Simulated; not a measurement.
A series of calculations on BH₂BrF₂

**1. Relaxation**

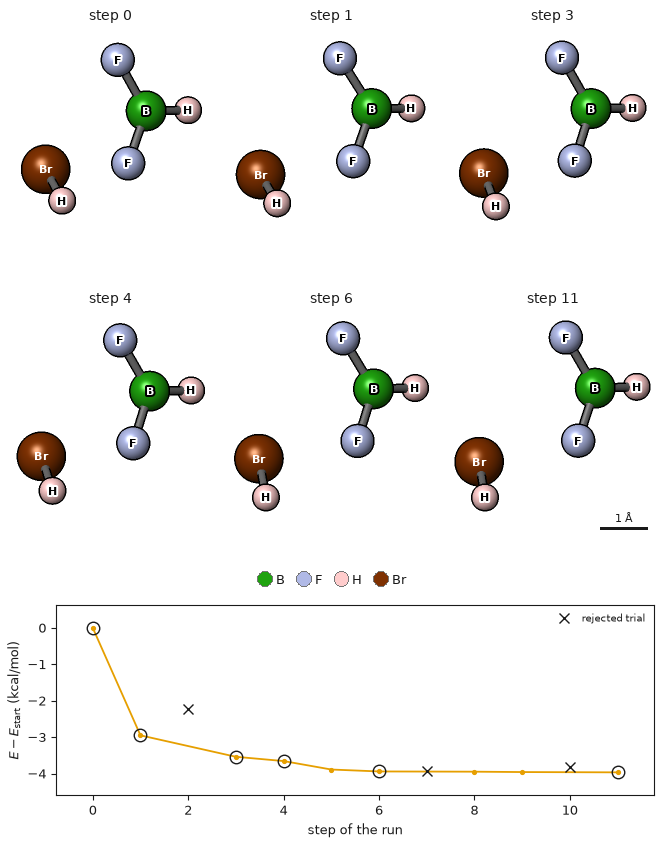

Frames of a relaxation of BH2BrF2, marked on the history of the run. A ball-and-stick model, seen from a free direction.

The run was meant to prepare an end point of a later path (reaction) calculation, from a guessed geometry; whether the relaxed structure still is that end point isn't judged here.

These are results of an electronic-structure code, RHF/def2-SVP, not measurements.

Input file:
```yaml
crystal:
  periodic: [false, false, false]
  atoms:
    - { symbol: B, position_ang: [-0.001549, -0.269348, -0.048663] }
    - { symbol: F, position_ang: [0.03213, -0.383883, 1.262844] }
    - { symbol: F, position_ang: [1.131923, -0.336801, -0.682907] }
    - { symbol: H, position_ang: [-1.032562, -0.1595, -0.624528] }
    - { symbol: Br, position_ang: [0.058555, 2.798309, 1.012506] }
    - { symbol: H, position_ang: [0.079305, 1.633823, 1.938048] }
basis:
  gaussian: { orbitals: def2-SVP }
hamiltonian:
  xc: hf
relax:
  f_tol: 0.03
  max_steps: 50
output:
  orbitals: {}
```

Launched with:
```bash
dft run input.yaml --threads 1 --pin off --max-ram 2048MiB --backend cpu --events-out ev --progress --plain --runs-dir out
```

Question: Describe the path.

Answer: Over 8 accepted moves (11 points after the start) the energy falls by 3.96 kcal/mol. Largest force component: 1.7 eV/Å at the start, 0.018 eV/Å at the end. The line search rejected the trial steps at points 2, 7, 10 of the run, counted from 0. The atom that moves furthest after the best rigid fit is H6 (0.56 Å). By element the largest moves are H 0.56 Å, Br 0.31 Å, F 0.23 Å, B 0.22 Å. Near-neighbour distances that change, for instance: Br5–H6 1.488 → 1.408 Å, B1–F2 1.317 → 1.308 Å. Cost: 21 s on 1 thread of Arm Neoverse V1 (shared host), peak memory 0.16 GiB. From step 0 to 1: H6 moves most (0.19 Å), energy −2.95 kcal/mol. From step 1 to 3: H6 moves most (0.08 Å), energy −0.59 kcal/mol. From step 3 to 4: H6 moves most (0.05 Å), energy −0.12 kcal/mol. From step 4 to 6: H6 moves most (0.24 Å), energy −0.29 kcal/mol. From step 6 to 11: Br5 moves most (0.08 Å), energy −0.02 kcal/mol.

| step | E − E(0), kcal/mol | largest force component, eV/Å | note |
| --- | --- | --- | --- |
| 0 | 0.00 | 1.6875 |  |
| 1 | -2.95 | 0.8341 |  |
| 2 | -2.23 | 1.3148 | rejected |
| 3 | -3.54 | 0.2871 |  |
| 4 | -3.65 | 0.2127 |  |
| 5 | -3.89 | 0.1539 |  |
| 6 | -3.94 | 0.1346 |  |
| 7 | -3.94 | 0.1101 | rejected |
| 8 | -3.95 | 0.1160 |  |
| 9 | -3.96 | 0.0585 |  |
| 10 | -3.82 | 0.4308 | rejected |
| 11 | -3.96 | 0.0184 |  |

Limits of the set-up: Hartree-Fock leaves out electron correlation.

**2. Relaxation**

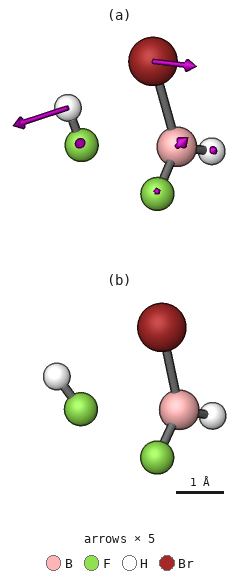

The structure of BH₂BrF₂ before (top) and after (bottom) a relaxation, at one scale. The purple arrows give the displacements, magnified 5 times.

A ball-and-stick model, seen at a tilt.

The run was meant to prepare an end point of a later path (reaction) calculation, from a guessed geometry; whether the relaxed structure still is that end point isn't judged here.

All numbers below come from an electronic-structure code, RHF/def2-SVP.

Input file:
```yaml
crystal:
  periodic: [false, false, false]
  atoms:
    - { symbol: B, position_ang: [-0.010453, 0.47796, -0.405255] }
    - { symbol: F, position_ang: [0.070402, -0.16617, 2.03243] }
    - { symbol: F, position_ang: [1.138293, -0.054883, -0.668297] }
    - { symbol: H, position_ang: [-1.043827, -0.073883, -0.587362] }
    - { symbol: Br, position_ang: [-0.023088, 2.403104, 0.165878] }
    - { symbol: H, position_ang: [0.136474, 0.696472, 2.319906] }
basis:
  gaussian: { orbitals: def2-SVP }
hamiltonian:
  xc: hf
relax:
  f_tol: 0.03
  max_steps: 50
```

Run as
```bash
dft run input.yaml --threads 1 --pin off --max-ram 2048MiB --backend cpu --events-out ev --progress --plain --runs-dir out
```

Question: Describe what moved and what it gained.

Answer: Over 6 accepted moves (7 points after the start) the energy falls by 1.29 kcal/mol. Largest force component: 0.9 eV/Å at the start, 0.0042 eV/Å at the end. The line search rejected the trial step at point 2 of the run, counted from 0. The largest move after the best rigid fit is that of H6, 0.29 Å. Largest moves by element: H 0.29 Å, Br 0.22 Å, B 0.08 Å, F 0.06 Å. Among the contacts that change: B1–Br5 2.008 → 1.935 Å, F2–H6 0.912 → 0.904 Å, B1–F3 1.293 → 1.298 Å. Cost: 15 s on 1 thread of Arm Neoverse V1 (shared host), peak memory 0.16 GiB.

Limits of the set-up: the start holds two separate molecules, 2.5 Å apart at their closest, whose relative position is a soft coordinate and is computed without a dispersion correction; Hartree-Fock leaves out electron correlation.

**3. Path**

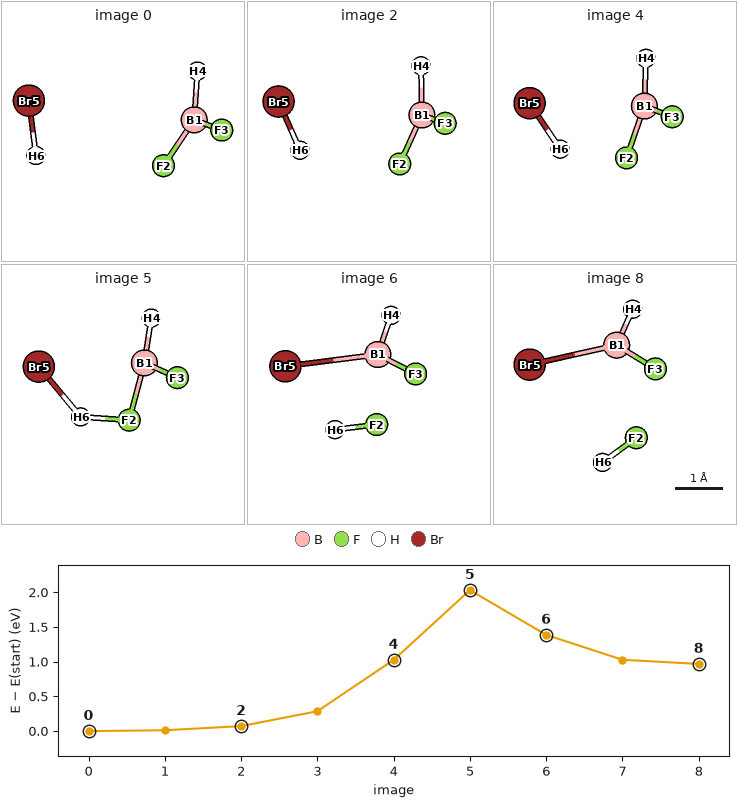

A nudged-elastic-band calculation for BH₂BrF₂, made up at the start of BHF2 and HBr. Images are numbered from 0 (start) to 8 (end). A ball-and-stick model, seen at a tilt.

Level of theory: RHF/def2-SVP. Run with 7 movable images; climbing image; force threshold 0.05 eV/Å; iteration limit 60; starting path through a guess of the saddle point.

**What happens along the path, and what is the barrier?**

Breaking: B1–F2 (1.31 → 1.51 at the top → 2.64 Å), Br5–H6 (1.41 → 1.75 at the top → 3.22 Å). Forming: B1–Br5 (3.76 → 2.35 at the top → 1.94 Å), F2–H6 (2.90 → 1.10 at the top → 0.90 Å). The highest point, image 5, lies 2.03 eV above the start and 1.06 eV above the end; the end is at +0.97 eV relative to the start. The band is converged. At the top, the vibrational analysis gives one imaginary mode (1305i cm⁻¹), as a transition state must have.

Limits of the set-up: the start holds two separate molecules, 2.9 Å apart at their closest, whose relative position is a soft coordinate and is computed without a dispersion correction; Hartree-Fock leaves out electron correlation.

The run took 4.8 min on 1 thread of Arm Neoverse V1 (shared host), peak memory 0.16 GiB.
